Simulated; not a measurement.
# States across Pt/AlN/Re

The density of states of Pt/AlN/Re, layer by layer along the current (PBE). Dotted lines bound the barrier, the dashed one is the Fermi level; the scale's end colour stands for higher values too. The parts are Pt fcc (111), AlN rock salt (111) and Re hcp (0001). To fit on one net, parts of the stack are strained in the plane by up to 2.5 %. Spin–orbit coupling is left out. The barrier's end planes leave it with Al₅N₄ in the cell rather than whole units of AlN. The stack stands between vacuum, so its outermost layers are free surfaces.

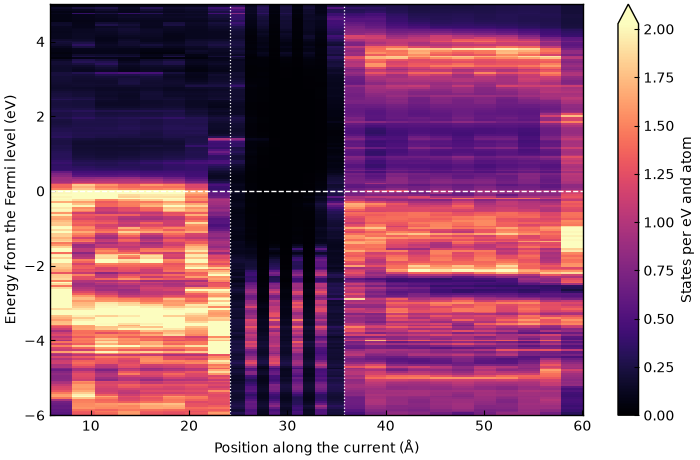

Within 0.15 eV of the Fermi level the layers inside the left electrode have 1.5 to 2.1 states per eV and atom and those inside the right one about 0.79; the barrier's first layer has 0.11 (Al), its last one 0.25 (Al), and those between them 0.0052 to 0.070 (N) and 0.0020 to 0.017 (Al). States of a metal reach a little way into an insulator beside it; here few of them are left in the middle.

Unless a measurement is named, the values are calculated.

The run (SCF, transmission and DOS, PBE, Al5Re11Pt8N4, 28 atoms, k-mesh 12×12×1, cutoff 420 eV) took 3.1 min on 4 threads of Arm Neoverse V1, shared host.
